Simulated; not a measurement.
# Offsets and T(E) for ZnSe/CdS, part 4 of 6

Is the second crystal in ZnSe/CdS a barrier for electrons, for holes, or both? The lead is ZnSe zinc blende(111) and the layer set into it CdS zinc blende(111), on a common net of side 4.2 Å (+3.5 % and +0.0 % against typed lattice constants near PBE's). Layer spacings come from each crystal relaxed along the normal on that net, and the joins take bond lengths estimated from both crystals. The first steps treat the bulk crystals alone. PBEsol has lattice constants of its own, so the true strain differs.

PBEsol DFT, plane waves, PAW files (the session's first sound run).

So far, slowest decay in the lead, at its filling level (Å⁻¹): step 6 (transmission through the layer, stack ZnSe 10 / CdS 2 …) 0.0594.

### 8. T(E) of the stack, stack ZnSe 10 / CdS 6, barrier thickness 10.05 Å

Level of this step: PBEsol DFT, plane waves, PAW files; ballistic transmission by layer matching, the first crystal as both leads.

System of this step: ZnSe (10) / CdS (6). The cell holds 16 atoms: 5 Se, 5 Zn, 3 S and 3 Cd. Cell: a = 4.200 Å, b = 4.200 Å, c = 25.749 Å, α = 85.3°, β = 94.7°, γ = 120.0°. Regions: 0: ZnSe, 10 atoms (5 Se and 5 Zn); 1: CdS, 6 atoms (3 S and 3 Cd). The structure's axis is c.

A thicker layer on the same net, with the same lead.

input.yaml reads:

```yaml
crystal:
  lattice:
    - [4.2, 0.0, 0.0]
    - [-2.1, 3.6373066959, 0.0]
    - [-2.1, 1.2124355653, 25.6342513759]
  atoms:
    - { symbol: Se, position: [0.0, 0.0, 0.0] }
    - { symbol: Zn, position: [0.3424606279, 0.6575393721, 0.0273818838] }
    - { symbol: Se, position: [0.3742285715, 0.6257714285, 0.1226857144] }
    - { symbol: Zn, position: [0.7166891994, 0.2833108006, 0.1500675982] }
    - { symbol: Se, position: [0.7484571429, 0.2515428571, 0.2453714288] }
    - { symbol: Zn, position: [0.0909177709, -0.0909177709, 0.2727533126] }
    - { symbol: Se, position: [0.1226857144, -0.1226857144, 0.3680571433] }
    - { symbol: Zn, position: [0.4651463424, 0.5348536576, 0.3954390271] }
    - { symbol: Se, position: [0.4969142859, 0.5030857141, 0.4907428577] }
    - { symbol: Zn, position: [0.8393749138, 0.1606250862, 0.5181247415] }
    - { symbol: S, position: [0.8693096831, 0.1306903169, 0.6079290492] }
    - { symbol: Cd, position: [0.2126825312, -0.2126825312, 0.6380475937] }
    - { symbol: S, position: [0.2455953973, -0.2455953973, 0.7367861918] }
    - { symbol: Cd, position: [0.5889682454, 0.4110317546, 0.7669047363] }
    - { symbol: S, position: [0.6218811115, 0.3781188885, 0.8656433345] }
    - { symbol: Cd, position: [0.9652539596, 0.0347460404, 0.8957618789] }
kpoints:
  mp_grid: { grid: [8, 8, 1] }
scf:
  occupations: { method: fermi_dirac, width: 0.02585 }
  max_iter: 120
hamiltonian:
  xc: pbesol
output:
  eigenvalues: true
  transmission:
    leads: [[4, 6]]
    kpoints: [[0.0, 0.0], [-0.0417, 0.0208]]
    e_range: [-1.87, 2.33]
    de: 0.05
  write_potential: true
  write_density: true
  volumetric_format: npy
```

The run is started by

```bash
$ dft run input.yaml --threads 4 --pin off --max-ram 10240MiB --backend cpu --events-out ev --progress --plain --runs-dir out
```

Numbers of over 12 decimals in the logs are rounded to 6 here.

The program printed:

```text
[...]
Crystal: 16 atoms, lattice volume = 391.606 Å³
Basis set: ecut = 420 eV, 7543 PW (Γ)
Bands: 131, of which v1, the nominal top of the filled ones, is band 109 counted from 1 (108 counted from 0)
Symmetry: 2 space group operations
k-points: 21 of 64 (time reversal used)
[...]
k-point 20: bands = [... 105 lower, 5.0682, 5.1980, 5.4370, 5.6468, 8.8609, 9.0410, 9.2812, 9.4715, ... 18 higher]
--- Transmission ---
  basis      : 127 plane waves across, 32 finite elements along
  points     : 2, as listed
[...]
channels       : 0.000000e0 a spin
[...]
slowest decay  : 0.0551 /Å at (0.0000, 0.0000)
  junction   : crystal 0 to crystal 0, 7.86 to 30.35 Å
    transmission   : 0.000000e0 a spin
[...]
[key lines of the parts left out:]
SCF converged after 9 iterations
Free energy (F): -70742.461624 eV
Fermi energy:    6.719335 eV
```

The job ended after 45 s (4 threads of Arm Neoverse V2, shared host; peak memory 1.8 GiB).

One spin. Transmission, mean over the listed wavevectors against energy, zero at the Fermi level:

| energy (eV) | transmission, mean over the listed wavevectors |
| --- | --- |
| -1.820 | 0.967 |
| -1.620 | 0.920 |
| -1.420 | 1.66 |
| -1.370 | 2.22 |
| -1.220 | 1.80 |
| -1.020 | 2.60 |
| -0.820 | 1.11 |
| -0.620 | 0.829 |
| -0.420 | 0.502 |
| -0.220 | 0 |
| -0.020 | 0 |
| 0.180 | 0 |
| 0.380 | 0 |
| 0.580 | 0.324 |
| 0.780 | 0.857 |
| 0.980 | 0.982 |
| 1.180 | 0.999 |
| 1.280 | 1.000 |
| 1.380 | 0.997 |
| 1.580 | 0.961 |
| 1.780 | 0.591 |
| 1.980 | 0 |
| 2.180 | 0 |

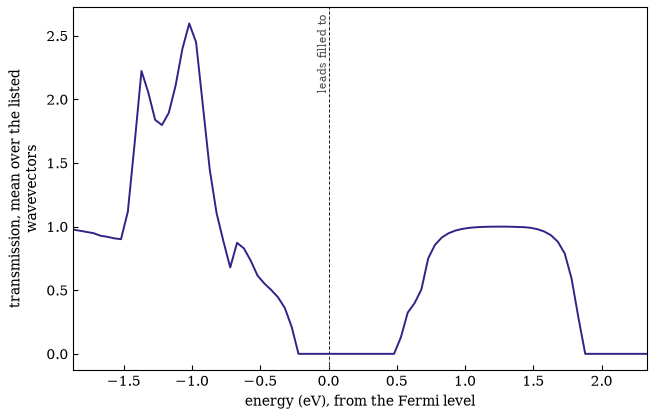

Transmission, mean over the listed wavevectors, plotted against energy.

At the listed wavevectors the lead's channels close after -0.27 eV and open again at +0.53 eV (grid energies). At +0.73 eV, 0.2 eV over the upper of these grid energies, the mean transmission is 0.75, and at -0.47 eV it is 0.55. In the worse lead the potential repeats within 50 meV, which the program flags as too much for a lead, so a field runs through the lead, as a polar stacking gives, or the lead is short.

### 9. Transmission through the layer, stack ZnSe 10 / CdS 10, barrier thickness 16.66 Å

System of this step: ZnSe (10) / CdS (10). The cell holds 20 atoms: 5 Se, 5 Zn, 5 S and 5 Cd. Its edges and angles: a = 4.200 Å, b = 4.200 Å, c = 32.332 Å, α = 93.7°, β = 86.3°, γ = 120.0°. Regions: 0: ZnSe, 10 atoms (5 Se and 5 Zn); 1: CdS, 10 atoms (5 S and 5 Cd). The structure's axis is c.

A thicker layer on the same net, with the same lead.

input.yaml reads:

```yaml
crystal:
  lattice:
    - [4.2, 0.0, 0.0]
    - [-2.1, 3.6373066959, 0.0]
    - [2.1, -1.2124355653, 32.2405641475]
  atoms:
    - { symbol: Se, position: [0.0, 0.0, 0.0] }
    - { symbol: Zn, position: [0.326076284, 0.673923716, 0.021771148] }
    - { symbol: Se, position: [0.30081781, 0.69918219, 0.0975465699] }
    - { symbol: Zn, position: [0.626894094, 0.373105906, 0.1193177179] }
    - { symbol: Se, position: [0.6016356201, 0.3983643799, 0.1950931398] }
    - { symbol: Zn, position: [-0.0722880959, 0.0722880959, 0.2168642877] }
    - { symbol: Se, position: [-0.0975465699, 0.0975465699, 0.2926397097] }
    - { symbol: Zn, position: [0.2285297141, 0.7714702859, 0.3144108576] }
    - { symbol: Se, position: [0.2032712402, 0.7967287598, 0.3901862795] }
    - { symbol: Zn, position: [0.5293475242, 0.4706524758, 0.4119574275] }
    - { symbol: S, position: [0.5055465945, 0.4944534055, 0.4833602165] }
    - { symbol: Cd, position: [-0.1691024215, 0.1691024215, 0.5073072646] }
    - { symbol: S, position: [-0.1952712155, 0.1952712155, 0.5858136466] }
    - { symbol: Cd, position: [0.1300797684, 0.8699202316, 0.6097606947] }
    - { symbol: S, position: [0.1039109744, 0.8960890256, 0.6882670767] }
    - { symbol: Cd, position: [0.4292619584, 0.5707380416, 0.7122141248] }
    - { symbol: S, position: [0.4030931644, 0.5969068356, 0.7907205068] }
    - { symbol: Cd, position: [-0.2715558516, 0.2715558516, 0.8146675549] }
    - { symbol: S, position: [-0.2977246457, 0.2977246457, 0.893173937] }
    - { symbol: Cd, position: [0.0276263383, 0.9723736617, 0.917120985] }
kpoints:
  mp_grid: { grid: [8, 8, 1] }
scf:
  occupations: { method: fermi_dirac, width: 0.02585 }
  max_iter: 120
hamiltonian:
  xc: pbesol
output:
  eigenvalues: true
  dos: { projected: true, e_range: [-5, 7], de: 0.05 }
  transmission:
    leads: [[4, 6]]
    kpoints: [[0.0, 0.0], [-0.0417, 0.0208]]
    e_range: [-1.87, 2.33]
    de: 0.05
  write_potential: true
  write_density: true
  volumetric_format: npy
checkpoint:
  write: b10.run
  compress: false
  write_wavefunctions: false
```

The program printed:

```text
[...]
Crystal: 20 atoms, lattice volume = 492.529 Å³
Basis set: ecut = 420 eV, 9461 PW (Γ)
Bands: 162, of which v1, the nominal top of the filled ones, is band 135 counted from 1 (134 counted from 0)
Symmetry: 2 space group operations
k-points: 21 of 64 (time reversal used)
[...]
k-point 20: bands = [... 131 lower, 5.2611, 5.3420, 5.5625, 5.7566, 8.9871, 9.1477, 9.3746, 9.4606, ... 23 higher]
--- Transmission ---
  basis      : 127 plane waves across, 40 finite elements along
  points     : 2, as listed
[...]
channels       : 0.000000e0 a spin
[...]
slowest decay  : 0.0521 /Å at (0.0000, 0.0000)
  junction   : crystal 0 to crystal 0, 7.86 to 36.96 Å
    transmission   : 0.000000e0 a spin
[...]
[key lines of the parts left out:]
SCF converged after 9 iterations
Free energy (F): -88882.884187 eV
Fermi energy:    6.807636 eV
```

The job ended after 76 s (4 threads; peak memory 2.5 GiB).

At the listed wavevectors the lead's channels close after -0.22 eV and open again at +0.58 eV (grid energies). At +0.78 eV, 0.2 eV over the upper of these grid energies, the mean transmission is 0.86, and at -0.42 eV it is 0.24. In the worse lead the potential repeats within 66 meV, which the program flags as too much for a lead, so a field runs through the lead, as a polar stacking gives, or the lead is short.

### 10. The series together

Times are for 4 threads of Arm Neoverse V2, shared host. The runs compared:

| no. | barrier thickness (Å) | potential step in the lower lead (meV) | time | memory (GiB) |
| --- | --- | --- | --- | --- |
| 1 | 3.44 | 20.8 | 16 s | 0.97 |
| 2 | 6.75 | 37.8 | 35 s | 1.5 |
| 3 | 10.05 | 50 | 45 s | 1.8 |
| 4 | 16.66 | 66.2 | 76 s | 2.5 |

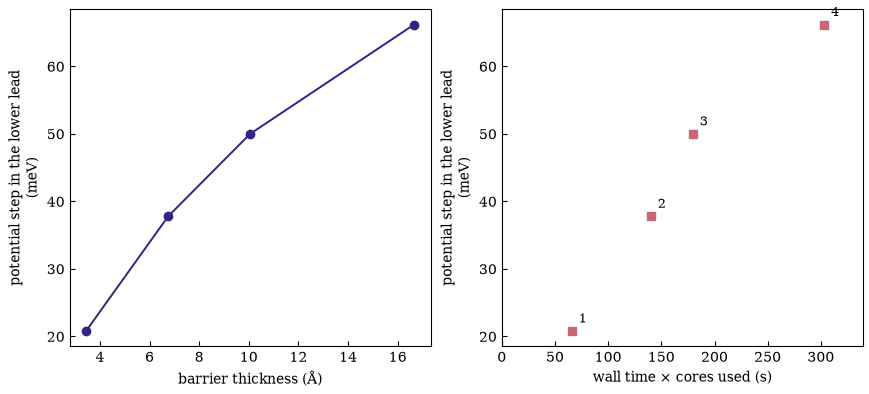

The series as plots; the last panel sets the first result against cost, with the runs numbered as in the table.

The runs together. Transmission, mean over the listed wavevectors against energy, zero at the Fermi level:

| energy (eV) | 3.44 | 6.75 | 10.05 | 16.66 |
| --- | --- | --- | --- | --- |
| -1.7700 | 0.937 | 0.893 | 0.958 | 0.915 |
| -1.5200 | 1.40 | 0.955 | 0.901 | 0.982 |
| -1.2700 | 2.02 | 2.73 | 1.84 | 2.44 |
| -1.2200 | 2.07 | 2.80 | 1.80 | 1.98 |
| -1.0700 | 2.16 | 2.17 | 2.40 | 2.56 |
| -1.0200 | 2.19 | 1.96 | 2.60 | 2.43 |
| -0.9200 | 2.22 | 1.65 | 1.95 | 1.56 |
| -0.7700 | 1.89 | 1.23 | 0.885 | 0.714 |
| -0.5200 | 0.911 | 0.769 | 0.615 | 0.406 |
| -0.2700 | 0 | 0.127 | 0.213 | 0.123 |
| -0.0200 | 0 | 0 | 0 | 0 |
| 0.2300 | 0 | 0 | 0 | 0 |
| 0.4800 | 0.439 | 0 | 0 | 0 |
| 0.7300 | 0.979 | 0.879 | 0.750 | 0.647 |
| 0.9800 | 0.995 | 0.986 | 0.982 | 0.993 |
| 1.1300 | 0.991 | 0.992 | 0.998 | 0.984 |
| 1.2300 | 0.983 | 0.990 | 1.000 | 0.981 |
| 1.2800 | 0.977 | 0.989 | 1.000 | 0.981 |
| 1.4800 | 1.01 | 0.983 | 0.991 | 0.989 |
| 1.5300 | 1.02 | 0.982 | 0.979 | 0.991 |
| 1.7300 | 0.482 | 0.989 | 0.788 | 0.886 |
| 1.9800 | 0 | 0 | 0 | 0 |
| 2.2300 | 0 | 0 | 0 | 0 |

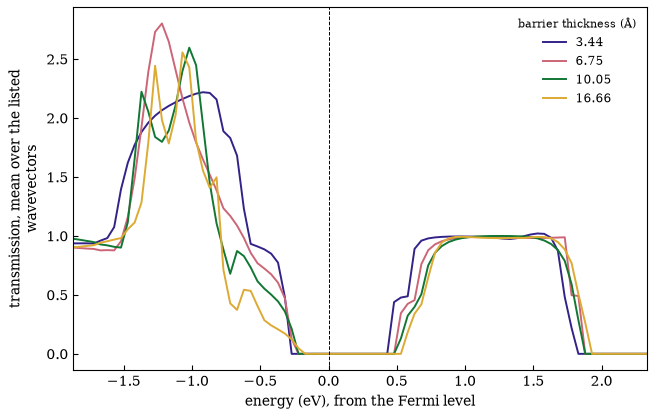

Transmission, mean over the listed wavevectors against energy.

### 11. Band offsets

This step: Band offsets by the line-up of averaged potentials, PBEsol DFT, plane waves, PAW files.

The middles of both crystals in the thickest stack are taken as bulk-like. The averaged potential there ties each bulk run's band edges to one scale.

align.yaml reads:

```yaml
offset:
  left: { bulk: { run: ZnSe.run }, window: [4.408, 9.603], period: 3.145 }
  right: { bulk: { run: CdS.run }, window: [20.31, 25.863], period: 3.3032 }
  interface: { run: b10.run, axis: 3 }
```

The run is started by

```bash
$ dft align-bands align.yaml -- --threads 4 --pin off
```

The program printed:

```text
valence offset -0.425 eV, conduction offset -0.290 eV (right less left)
  left: levels by pbesol on the potential of pbesol; from 4.41 to 9.60 Å its average varies by 0.1001 eV and climbs by -0.1001; the bulk's density to 0.00 %
  right: levels by pbesol on the potential of pbesol; from 20.31 to 25.86 Å its average varies by 0.1182 eV and climbs by +0.1182; the bulk's density to 0.00 %
  line-up -0.2736 eV
  of the cell's run: the potential's macroscopic average varies by 0.1001 eV from 4.408 to 9.603 Å, more than 0.03 eV: the crystal is too thin there to have an interior, or the window reaches out of it, or the period is not the layers'; the potential's macroscopic average varies by 0.1182 eV from 20.310 to 25.863 Å, more than 0.03 eV: the crystal is too thin there to have an interior, or the window reaches out of it, or the period is not the layers'
```

It took 0.08 s on 4 threads.

This step gave:

```
valence-band offset                            : -0.4250 eV
conduction-band offset                         : -0.2898 eV
line-up of the mean potentials                 : -0.2736 eV
climb of the potential across the left window  : -0.1001 eV
climb of the potential across the right window : 0.1182 eV
```

The valence offset is -0.42 eV. The program warns that the averaged potential varies by up to 0.12 eV inside a window, over its limit of 0.03 eV, so these middles are not quite bulk-like. The climbs have opposite signs, a built-in field, so the offset depends on where the windows lie. By hand: the valence edge lies +1.303 eV from the mean potential in the first crystal and +1.152 eV in the second, and the means differ by -0.274 eV across the join, so the offset is (+1.152) − (+1.303) + (-0.274) = -0.425 eV.

### 12. The alignment as a diagram

This step: Band alignment, PBEsol DFT, plane waves, PAW files.

No new run: the edges on one scale.

Band alignment, in eV, zero at the valence edge of the left side:

|  | conduction bottom | valence top |
| --- | --- | --- |
| ZnSe (PBEsol) | 0.74 | 0.00 |
| CdS (PBEsol) | 0.45 | -0.42 |

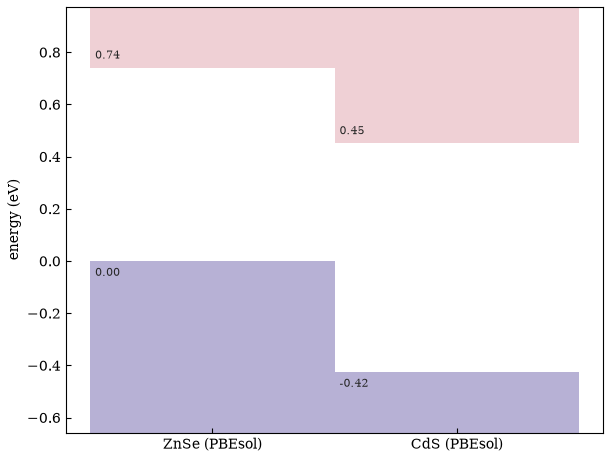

Band alignment. Shaded: valence and conduction bands.

(Part 4 of 6 ends here.)

[Logs are printed without paths, hosts, clocks, repeated set-up lines and the standing remarks that a program may print on its own settings, such as how far it seeks lower states.]

[Hosts, paths, dates, database ids (printed as entryN), source tags and the programs' standing remarks are cut or masked in the printed files.]
